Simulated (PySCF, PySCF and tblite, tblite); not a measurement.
**2-(methylthio)pyrazine (C5H6N2S): conformers and averaged spectra**

Aim: find the conformers of 2-(methylthio)pyrazine (C5H6N2S) (`CSc1cnccn1`), weigh them, and average their properties.

Programs: PySCF 2.14.0 with density-fitted response routines of our own, and tblite 0.8.0. All values are computed, except where a source is named. Atoms count from 0 throughout.

### Step 1. The molecule as given

14 atoms, charge 0, multiplicity 1; geometry from: MMFF94s geometry.

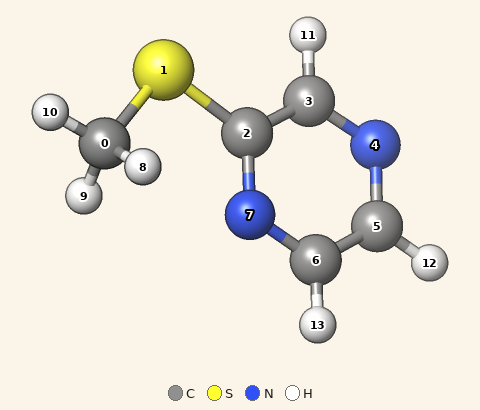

The starting geometry (carbon grey, sulfur yellow, nitrogen blue, hydrogen white), atoms numbered.

### Step 2. GFN2-xTB relaxation, conformer 1

The job: settings as JSON, then the geometry in Å.

```
{"job": {"xc": "GFN2-xTB", "basis": "xTB", "kind": "relax"}, "charge": 0, "multiplicity": 1}
C      2.673800     0.444300    -0.008900
S      1.782400    -1.056800     0.467000
C      0.112700    -0.575700     0.164600
C     -0.936200    -1.459000     0.398400
N     -2.244000    -1.169000     0.199100
C     -2.477600     0.074400    -0.286800
C     -1.446700     0.974800    -0.535500
N     -0.138600     0.675300    -0.311900
H      2.360600     1.290100     0.612900
H      2.486100     0.675800    -1.058400
H      3.735400     0.291800     0.133200
H     -0.750500    -2.467300     0.791100
H     -3.515100     0.335300    -0.452800
H     -1.642900     1.965600    -0.916700
```

On the command line:

```bash
> OMP_NUM_THREADS=1 python ens_run.py task.json out
```

This one command runs the whole study; its stages follow in the order run.

Standard output:

```text
step      E/eV     max force
  0    -621.11126    2.288
  1    -621.22637    0.805
  2    -621.25080    0.448
  3    -621.26304    0.195
  4    -621.26611    0.173
  5    -621.26970    0.158
  6    -621.27209    0.167
  7    -621.27398    0.132
  8    -621.27486    0.070
  9    -621.27561    0.075
 10    -621.27616    0.067
 11    -621.27646    0.040
 12    -621.27646    0.040
 13    -621.27656    0.038
 14    -621.27683    0.048
 15    -621.27702    0.072
 16    -621.27735    0.084
 17    -621.27770    0.067
 18    -621.27816    0.066
 19    -621.27863    0.067
 20    -621.27907    0.062
 21    -621.27945    0.063
 22    -621.27981    0.045
 23    -621.28014    0.056
 24    -621.28042    0.044
 25    -621.28062    0.036
 26    -621.28075    0.026
 27    -621.28083    0.022
 28    -621.28088    0.018
 29    -621.28091    0.018
 30    -621.28095    0.016
 31    -621.28098    0.017
 32    -621.28101    0.011
 33    -621.28102    0.007
 34    -621.28103    0.008
 35    -621.28104    0.008
 36    -621.28104    0.008
 37    -621.28105    0.006
 38    -621.28105    0.004
```

Relaxing gained 0.170 eV and moved the atoms by 0.06 Å on average (rms).

### Step 3. Shieldings, conformer 1: PBE0/pcSseg-1

The job: settings as JSON, then the geometry in Å.

```
{"job": {"xc": "PBE0", "basis": "pcSseg-1", "kind": "nmr", "pop": true}, "charge": 0, "multiplicity": 1}
C      2.617084     0.471960    -0.022429
S      1.763040    -1.050571     0.467582
C      0.107147    -0.583158     0.164599
C     -0.941938    -1.480015     0.411924
N     -2.190558    -1.140104     0.188336
C     -2.424567     0.083568    -0.280530
C     -1.388318     0.968512    -0.524743
N     -0.124325     0.636082    -0.302672
H      2.270111     1.287804     0.603112
H      2.399393     0.677965    -1.065215
H      3.676971     0.293834     0.124926
H     -0.753208    -2.473512     0.792538
H     -3.458793     0.339951    -0.456369
H     -1.552716     1.967212    -0.905925
```

Standard output:

```text
coarse grid: 12904 points
cycle   1  E = -701.2018756449  dE =  1.417e+00  |g| = 3.250e-01  |ddm| = 3.698e+00
cycle   2  E = -701.1887565673  dE =  1.312e-02  |g| = 4.241e-01  |ddm| = 7.493e-01
cycle   3  E = -701.2267406413  dE = -3.798e-02  |g| = 8.398e-02  |ddm| = 4.357e-01
cycle   4  E = -701.2281994297  dE = -1.459e-03  |g| = 3.554e-02  |ddm| = 1.108e-01
cycle   5  E = -701.2285072521  dE = -3.078e-04  |g| = 1.180e-02  |ddm| = 4.107e-02
cycle   6  E = -701.2285392727  dE = -3.202e-05  |g| = 2.981e-03  |ddm| = 1.247e-02
cycle   7  E = -701.2285410566  dE = -1.784e-06  |g| = 1.067e-03  |ddm| = 3.115e-03
final grid: 122008 points
cycle   8  E = -701.2752617104  dE = -2.988e-05  |g| = 8.995e-03  |ddm| = 3.030e-02
cycle   9  E = -701.2752481693  dE =  1.354e-05  |g| = 1.161e-02  |ddm| = 1.953e-02
cycle  10  E = -701.2752814204  dE = -3.325e-05  |g| = 1.296e-03  |ddm| = 1.234e-02
cycle  11  E = -701.2752817969  dE = -3.765e-07  |g| = 3.986e-04  |ddm| = 1.521e-03
cycle  12  E = -701.2752818302  dE = -3.330e-08  |g| = 1.102e-04  |ddm| = 4.185e-04
cycle  13  E = -701.2752818324  dE = -2.216e-09  |g| = 5.319e-05  |ddm| = 1.324e-04
cycle  14  E = -701.2752818332  dE = -7.281e-10  |g| = 1.212e-05  |ddm| = 6.025e-05
converged SCF energy = -701.2752818332

GIAO shielding tensors (ppm)
atom      isotropic    diamagn.    paramagn.     s11        s22        s33       span
  0 C      167.714     250.009     -82.295    161.379    162.963    178.798     17.419
  1 S      468.057    1056.717    -588.661    285.224    400.226    718.720    433.496
  2 C       20.703     260.639    -239.936    -62.694     -7.830    132.633    195.327
  3 C       38.528     250.979    -212.452    -65.901     41.891    139.593    205.494
  4 N     -109.398     328.499    -437.896   -446.615   -193.099    311.521    758.135
  5 C       43.203     254.568    -211.365    -63.244     43.519    149.333    212.577
  6 C       36.973     252.303    -215.331    -70.849     36.848    144.919    215.768
  7 N      -84.558     332.284    -416.841   -383.533   -169.827    299.687    683.221
  8 H       28.994      30.442      -1.448     24.129     26.344     36.510     12.381
  9 H       28.982      30.355      -1.372     24.112     26.348     36.487     12.375
 10 H       29.607      27.831       1.776     24.592     27.011     37.217     12.625
 11 H       22.943      30.500      -7.557     18.596     21.587     28.644     10.049
 12 H       23.309      29.296      -5.987     20.236     23.256     26.436      6.200
 13 H       23.157      31.092      -7.935     19.545     22.927     27.000      7.455
```

It took 25 s on 1 thread of AMD EPYC 7B13, shared host; peak memory 0.83 GiB.

In short: HOMO -6.61 eV, LUMO -1.41 eV; dipole 1.76 D.

The fields below are evaluated on a grid from the run's orbitals.

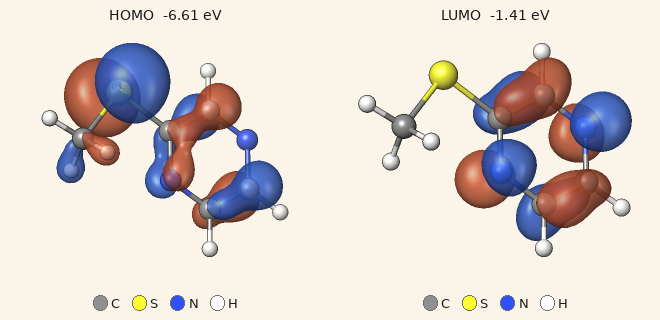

Frontier orbitals at PBE0/pcSseg-1; each surface holds 70 % of the orbital's density, blue and red mark the sign.

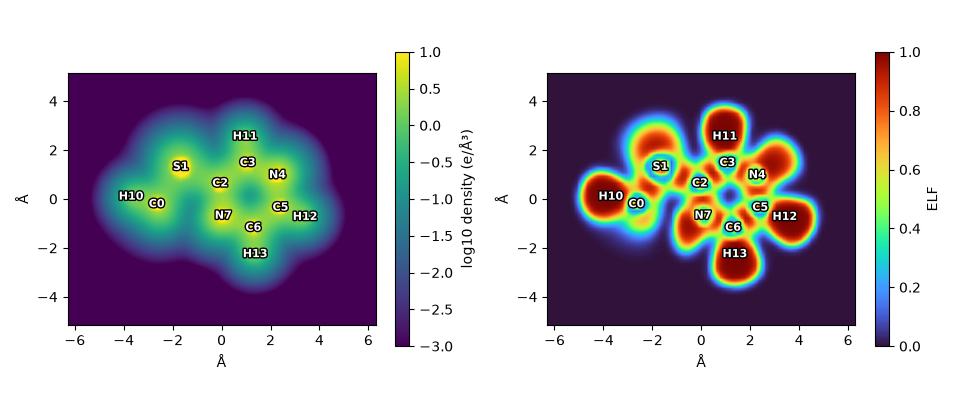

Density (left) and ELF (right) in a plane through or near 12 of the atoms.

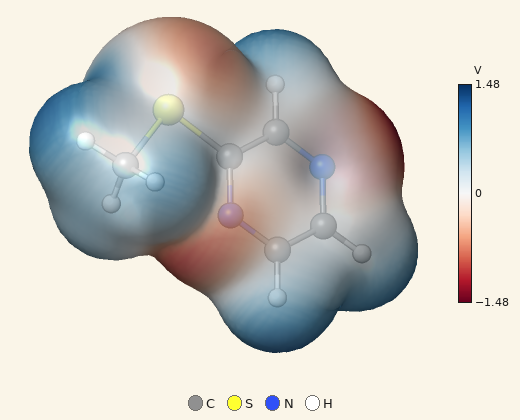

Electrostatic potential on the surface of density 0.002 e/bohr³; red is low, blue high. It runs from -1.48 V near N4 to 1.04 V near H13.

### Step 4. Excited states, conformer 1: B3LYP/def2-SVPD

Changed since step 3:

```diff
@@ -1,2 +1,2 @@
-{"job": {"xc": "PBE0", "basis": "pcSseg-1", "kind": "nmr", "pop": true}, "charge": 0, "multiplicity": 1}
+{"job": {"xc": "B3LYP", "basis": "def2-SVPD", "nstates": 6, "ntriplets": 0, "kind": "uv"}, "charge": 0, "multiplicity": 1}
 C      2.617084     0.471960    -0.022429
```

Standard output:

```text
coarse grid: 12904 points
cycle   1  E = -701.3954606836  dE =  1.287e+00  |g| = 3.509e-01  |ddm| = 8.182e+00
cycle   2  E = -701.3673294998  dE =  2.813e-02  |g| = 5.117e-01  |ddm| = 3.514e+00
cycle   3  E = -701.4255201697  dE = -5.819e-02  |g| = 9.230e-02  |ddm| = 2.265e+00
cycle   4  E = -701.4273468543  dE = -1.827e-03  |g| = 4.029e-02  |ddm| = 2.393e-01
cycle   5  E = -701.4277517614  dE = -4.049e-04  |g| = 1.514e-02  |ddm| = 9.788e-02
cycle   6  E = -701.4278080829  dE = -5.632e-05  |g| = 3.699e-03  |ddm| = 3.682e-02
cycle   7  E = -701.4278111445  dE = -3.062e-06  |g| = 1.086e-03  |ddm| = 1.130e-02
final grid: 122008 points
cycle   8  E = -701.5147688565  dE = -3.964e-05  |g| = 5.260e-03  |ddm| = 1.633e-01
cycle   9  E = -701.5147626161  dE =  6.240e-06  |g| = 7.240e-03  |ddm| = 4.385e-02
cycle  10  E = -701.5147756430  dE = -1.303e-05  |g| = 1.242e-03  |ddm| = 2.574e-02
cycle  11  E = -701.5147760198  dE = -3.768e-07  |g| = 3.637e-04  |ddm| = 4.759e-03
cycle  12  E = -701.5147760496  dE = -2.985e-08  |g| = 1.256e-04  |ddm| = 1.340e-03
cycle  13  E = -701.5147760530  dE = -3.432e-09  |g| = 4.750e-05  |ddm| = 3.384e-04
cycle  14  E = -701.5147760535  dE = -4.911e-10  |g| = 1.324e-05  |ddm| = 1.626e-04
converged SCF energy = -701.5147760535

Static polarisability (au): isotropic 94.971, principal 57.654 94.202 133.058

Singlet excitations
state   eV       nm        f      main configurations
  1   4.1040    302.1   0.05554   H->L 0.92
  2   4.1087    301.8   0.00491   H-1->L 0.98
  3   4.7288    262.2   0.00012   H-1->L+1 0.99
  4   4.9543    250.3   0.26442   H->L+1 0.92
  5   5.4066    229.3   0.00018   H->L+2 0.93
  6   5.6129    220.9   0.00001   H-3->L 0.98
```

It took 29 s on 1 thread of AMD EPYC 7B13, shared host; peak memory 0.87 GiB.

This run: HOMO -6.41 eV, LUMO -1.68 eV; dipole 1.73 D; S1 4.10 eV.

### Step 5. Averages: properties at PBE0/pcSseg-1

The job: settings as JSON, then the geometry in Å.

```
{"job": {"study": "conf", "smiles": "CSc1cnccn1", "search": {"seed": 8733, "n_embed": 60, "ff_keep": 14, "window": 3.0, "nmax": 3, "temps": [250, 273.15, 298.15, 323.15, 373.15], "t_ref": 298.15, "order": 0.002}, "level": {"nmr": {"xc": "PBE0", "basis": "pcSseg-1"}, "uv": {"xc": "B3LYP", "basis": "def2-SVPD", "nstates": 6, "ntriplets": 0}}, "kind": "conf"}, "charge": 0, "multiplicity": 1}
C      2.617084     0.471960    -0.022429
S      1.763040    -1.050571     0.467582
C      0.107147    -0.583158     0.164599
C     -0.941938    -1.480015     0.411924
N     -2.190558    -1.140104     0.188336
C     -2.424567     0.083568    -0.280530
C     -1.388318     0.968512    -0.524743
N     -0.124325     0.636082    -0.302672
H      2.270111     1.287804     0.603112
H      2.399393     0.677965    -1.065215
H      3.676971     0.293834     0.124926
H     -0.753208    -2.473512     0.792538
H     -3.458793     0.339951    -0.456369
H     -1.552716     1.967212    -0.905925
```

Standard output:

```text
conformer  sym    E(xTB)   E(DFT)   G(298.15 K)  weight  dipole/D
    1     Cs      0.000    0.000    0.000   1.0000    1.760

mean shielding (ppm) by class
class atoms           250 K   273.15 K   298.15 K   323.15 K   373.15 K
  0 C  0            167.714    167.714    167.714    167.714    167.714
  1 S  1            468.057    468.057    468.057    468.057    468.057
  2 C  2             20.703     20.703     20.703     20.703     20.703
  3 C  3             38.528     38.528     38.528     38.528     38.528
  4 N  4           -109.398   -109.398   -109.398   -109.398   -109.398
  5 C  5             43.203     43.203     43.203     43.203     43.203
  6 C  6             36.973     36.973     36.973     36.973     36.973
  7 N  7            -84.558    -84.558    -84.558    -84.558    -84.558
  8 H  8,9,10        29.195     29.195     29.195     29.195     29.195
  9 H  11            22.942     22.942     22.942     22.942     22.942
 10 H  12            23.309     23.309     23.309     23.309     23.309
 11 H  13            23.157     23.157     23.157     23.157     23.157
```

The search (ETKDG and KDG, MMFF94s, GFN2-xTB) embedded 60 structures, kept 1 distinct ones after the force field and 1 after xTB; 1 was carried on (window 3.0 kcal/mol at the search's own energies). Energies: PBE0/pcSseg-1 with D3(BJ).

Conformer by conformer (298 K):

```
no.  group  mirror pair  ΔE xTB  ΔE DFT    ΔG  weight (%)  μ (D)  C0–S1–C2–N7 (°)     A, B, C (GHz)
  1     Cs           no    0.00    0.00  0.00       100.0   1.76                0  4.43, 1.27, 0.99
```

Energies in kcal/mol. ΔG holds xTB vibrations and rotation, symmetry numbers and mirror pairs.

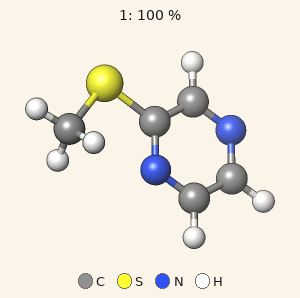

The one conformer.

Shifts against references run at the same level (13C TMS 186.9, 1H TMS 31.72, 33S CS2 504, 15N NH3 267.7 ppm of shielding), by class of atoms, at 298 K:

```
      atoms                                         environment  average
         C2                      aromatic carbon bearing sulfur    166.2
         C6                 aromatic CH next to a ring nitrogen    150.0
         C3                 aromatic CH next to a ring nitrogen    148.4
         C5                 aromatic CH next to a ring nitrogen    143.7
         C0                           methyl carbon bonded to S     19.2
        H11  hydrogen on an aromatic CH next to a ring nitrogen     8.77
        H13  hydrogen on an aromatic CH next to a ring nitrogen     8.56
        H12  hydrogen on an aromatic CH next to a ring nitrogen     8.41
H8, H9, H10             hydrogen on a methyl carbon bonded to S     2.52
         S1                                      sulfide sulfur       36
         N4                         pyridine-type ring nitrogen    377.1
         N7                         pyridine-type ring nitrogen    352.3
```

Effective distances for nuclear Overhauser effects, ⟨r⁻⁶⟩^(−1/6) over all pairs of two classes (Å): H12···H13 2.55.

Lowest and brightest singlet by conformer (B3LYP/def2-SVPD): no. 1 4.10 and 4.95 eV.

### Step 6. Shieldings, conformer 1: revPBE/pcSseg-1 in dimethylsulfoxide

The job: settings as JSON, then the geometry in Å.

```
{"job": {"xc": "revPBE", "basis": "pcSseg-1", "solvent": "dimethylsulfoxide", "grid": 1, "kind": "nmr", "pop": false}, "charge": 0, "multiplicity": 1}
C      2.604671     0.459434    -0.018933
S      1.759217    -1.063812     0.472408
C      0.113413    -0.582763     0.165114
C     -0.932977    -1.477930     0.411866
N     -2.191670    -1.143981     0.189573
C     -2.424461     0.084591    -0.281057
C     -1.389773     0.968577    -0.524857
N     -0.117957     0.640074    -0.303355
H      2.276074     1.294177     0.596903
H      2.405037     0.686826    -1.064135
H      3.667699     0.286757     0.126771
H     -0.736082    -2.474074     0.794082
H     -3.459375     0.353938    -0.461819
H     -1.574493     1.967713    -0.907428
```

Standard output:

```text
final grid: 57288 points
cycle   1  E = -701.5895056883  dE =  1.119e+00  |g| = 3.973e-01  |ddm| = 3.754e+00
cycle   2  E = -701.5418609980  dE =  4.764e-02  |g| = 5.960e-01  |ddm| = 1.077e+00
cycle   3  E = -701.6249085990  dE = -8.305e-02  |g| = 1.504e-01  |ddm| = 6.714e-01
cycle   4  E = -701.6301411951  dE = -5.233e-03  |g| = 4.941e-02  |ddm| = 1.794e-01
cycle   5  E = -701.6307211491  dE = -5.800e-04  |g| = 1.556e-02  |ddm| = 5.524e-02
cycle   6  E = -701.6307780054  dE = -5.686e-05  |g| = 5.203e-03  |ddm| = 1.824e-02
cycle   7  E = -701.6307839445  dE = -5.939e-06  |g| = 2.054e-03  |ddm| = 5.644e-03
cycle   8  E = -701.6307849533  dE = -1.009e-06  |g| = 3.397e-04  |ddm| = 2.037e-03
cycle   9  E = -701.6307849710  dE = -1.765e-08  |g| = 2.096e-04  |ddm| = 4.011e-04
cycle  10  E = -701.6307849804  dE = -9.414e-09  |g| = 3.938e-05  |ddm| = 1.858e-04
cycle  11  E = -701.6307849807  dE = -2.958e-10  |g| = 1.959e-05  |ddm| = 5.410e-05
converged SCF energy = -701.6307849807

GIAO shielding tensors (ppm)
atom      isotropic    diamagn.    paramagn.     s11        s22        s33       span
  0 C      162.698     248.573     -85.875    153.904    158.423    175.768     21.864
  1 S      442.986    1057.252    -614.266    267.414    387.610    673.935    406.521
  2 C       20.900     260.520    -239.620    -54.132     -8.549    125.379    179.511
  3 C       36.816     250.296    -213.480    -60.268     38.158    132.559    192.826
  4 N      -86.821     330.688    -417.509   -385.310   -174.041    298.887    684.196
  5 C       41.958     254.054    -212.096    -57.945     40.862    142.957    200.902
  6 C       34.645     251.604    -216.959    -66.679     32.754    137.859    204.538
  7 N      -73.648     332.322    -405.970   -355.854   -154.706    289.615    645.468
  8 H       29.052      30.309      -1.257     24.489     26.213     36.454     11.966
  9 H       29.043      30.210      -1.166     24.476     26.220     36.433     11.957
 10 H       29.291      27.174       2.117     24.476     26.791     36.607     12.131
 11 H       22.964      30.583      -7.618     18.654     21.647     28.592      9.937
 12 H       23.346      29.265      -5.919     20.426     23.234     26.377      5.951
 13 H       23.052      30.877      -7.825     19.596     22.756     26.805      7.209
```

It took 9.9 s on 1 thread of AMD EPYC 7B13, shared host; peak memory 0.8 GiB.

This run: HOMO -5.56 eV, LUMO -2.28 eV; dipole 2.16 D.

### Step 7. Single-point energy, conformer 1: HF/def2-SVP in dimethylsulfoxide

Changed since step 6:

```diff
@@ -1,2 +1,2 @@
-{"job": {"xc": "revPBE", "basis": "pcSseg-1", "solvent": "dimethylsulfoxide", "grid": 1, "kind": "nmr", "pop": false}, "charge": 0, "multiplicity": 1}
+{"job": {"xc": "HF", "basis": "def2-SVP", "solvent": "dimethylsulfoxide", "kind": "sp"}, "charge": 0, "multiplicity": 1}
 C      2.604671     0.459434    -0.018933
```

Standard output:

```text
final grid: 122008 points
cycle   1  E = -698.7740265510  dE =  2.168e+00  |g| = 5.910e-01  |ddm| = 4.144e+00
cycle   2  E = -698.8771923206  dE = -1.032e-01  |g| = 2.547e-01  |ddm| = 8.336e-01
cycle   3  E = -698.8934224024  dE = -1.623e-02  |g| = 7.934e-02  |ddm| = 3.437e-01
cycle   4  E = -698.8958545596  dE = -2.432e-03  |g| = 2.611e-02  |ddm| = 1.501e-01
cycle   5  E = -698.8960917404  dE = -2.372e-04  |g| = 6.924e-03  |ddm| = 4.040e-02
cycle   6  E = -698.8961343863  dE = -4.265e-05  |g| = 2.755e-03  |ddm| = 2.131e-02
cycle   7  E = -698.8961402172  dE = -5.831e-06  |g| = 1.034e-03  |ddm| = 7.914e-03
cycle   8  E = -698.8961409185  dE = -7.013e-07  |g| = 3.511e-04  |ddm| = 2.558e-03
cycle   9  E = -698.8961410459  dE = -1.274e-07  |g| = 1.633e-04  |ddm| = 9.578e-04
cycle  10  E = -698.8961410810  dE = -3.509e-08  |g| = 6.916e-05  |ddm| = 5.161e-04
cycle  11  E = -698.8961410899  dE = -8.920e-09  |g| = 3.247e-05  |ddm| = 2.756e-04
cycle  12  E = -698.8961410913  dE = -1.433e-09  |g| = 9.344e-06  |ddm| = 1.243e-04
cycle  13  E = -698.8961410914  dE = -1.023e-10  |g| = 3.721e-06  |ddm| = 3.035e-05
converged SCF energy = -698.8961410914
```

It took 2.8 s on 1 thread of AMD EPYC 7B13, shared host; peak memory 0.47 GiB.

In short: HOMO -8.65 eV, LUMO 2.36 eV; dipole 2.12 D.

### Step 8. Boltzmann average: properties at revPBE/pcSseg-1 in dimethylsulfoxide

The job: settings as JSON, then the geometry in Å.

```
{"job": {"study": "conf", "smiles": "CSc1cnccn1", "search": {"seed": 8733, "n_embed": 60, "ff_keep": 14, "window": 3.0, "nmax": 3, "temps": [250, 273.15, 298.15, 323.15, 373.15], "t_ref": 298.15, "order": 0.002}, "level": {"nmr": {"xc": "revPBE", "basis": "pcSseg-1", "solvent": "dimethylsulfoxide", "grid": 1}, "sp": {"xc": "HF", "basis": "def2-SVP", "solvent": "dimethylsulfoxide"}, "alter": {"geometry": "GFN1-xTB"}, "change": "revPBE/pcSseg-1; solvent dimethylsulfoxide; energies HF/def2-SVP; grid level 1; GFN1-xTB geometries", "top": 4}, "kind": "conf"}, "charge": 0, "multiplicity": 1}
C      2.604671     0.459434    -0.018933
S      1.759217    -1.063812     0.472408
C      0.113413    -0.582763     0.165114
C     -0.932977    -1.477930     0.411866
N     -2.191670    -1.143981     0.189573
C     -2.424461     0.084591    -0.281057
C     -1.389773     0.968577    -0.524857
N     -0.117957     0.640074    -0.303355
H      2.276074     1.294177     0.596903
H      2.405037     0.686826    -1.064135
H      3.667699     0.286757     0.126771
H     -0.736082    -2.474074     0.794082
H     -3.459375     0.353938    -0.461819
H     -1.574493     1.967713    -0.907428
```

Standard output:

```text
conformer  sym    E(xTB)   E(DFT)   G(298.15 K)  weight  dipole/D
    1     Cs      0.000    0.000    0.000   1.0000    2.122

mean shielding (ppm) by class
class atoms           250 K   273.15 K   298.15 K   323.15 K   373.15 K
  0 C  0            162.698    162.698    162.698    162.698    162.698
  1 S  1            442.986    442.986    442.986    442.986    442.986
  2 C  2             20.899     20.899     20.899     20.899     20.899
  3 C  3             36.816     36.816     36.816     36.816     36.816
  4 N  4            -86.821    -86.821    -86.821    -86.821    -86.821
  5 C  5             41.958     41.958     41.958     41.958     41.958
  6 C  6             34.645     34.645     34.645     34.645     34.645
  7 N  7            -73.648    -73.648    -73.648    -73.648    -73.648
  8 H  8,9,10        29.129     29.129     29.129     29.129     29.129
  9 H  11            22.964     22.964     22.964     22.964     22.964
 10 H  12            23.346     23.346     23.346     23.346     23.346
 11 H  13            23.052     23.052     23.052     23.052     23.052
```

Against the first level, at 298 K (shieldings, ppm; largest changes first):

| atoms | PBE0/pcSseg-1 | revPBE/pcSseg-1 in dimethylsulfoxide | change |
| --- | --- | --- | --- |
| S1 | 468 | 443 | -25 |
| N4 | -109.4 | -86.8 | +22.6 |
| N7 | -84.6 | -73.6 | +10.9 |
| C0 | 167.7 | 162.7 | -5.0 |
| C6 | 37.0 | 34.6 | -2.3 |
| C3 | 38.5 | 36.8 | -1.7 |
| C5 | 43.2 | 42.0 | -1.2 |
| C2 | 20.7 | 20.9 | +0.2 |
| H13 | 23.16 | 23.05 | -0.11 |
| H8, H9, H10 | 29.20 | 29.13 | -0.07 |

Weights: from PBE0/pcSseg-1 energies 1: 100 %; from HF/def2-SVP in dimethylsulfoxide energies 1: 100 % (with a dispersion term where the level has one and the same thermal terms, so they don't follow from the SCF energies alone).

### Step 9. Summary of results

| quantity | value |
| --- | --- |
| conformers | 1; the first in weight is no. 1 (Cs), 100 % at 298 K |
| root-mean-square dipole | 1.76 D |
| averaged 13C shifts (PBE0/pcSseg-1) | 166.2, 150.0, 148.4, 143.7, 19.2 ppm |
| averaged 1H shifts (PBE0/pcSseg-1) | 8.77, 8.56, 8.41, 2.52 ppm |

**Reading.** The search found one conformer in the window, so the averages are its own values. Going from PBE0/pcSseg-1 to revPBE/pcSseg-1 in dimethylsulfoxide moves S1 most, by 25 ppm of raw shielding (the geometries differ too).
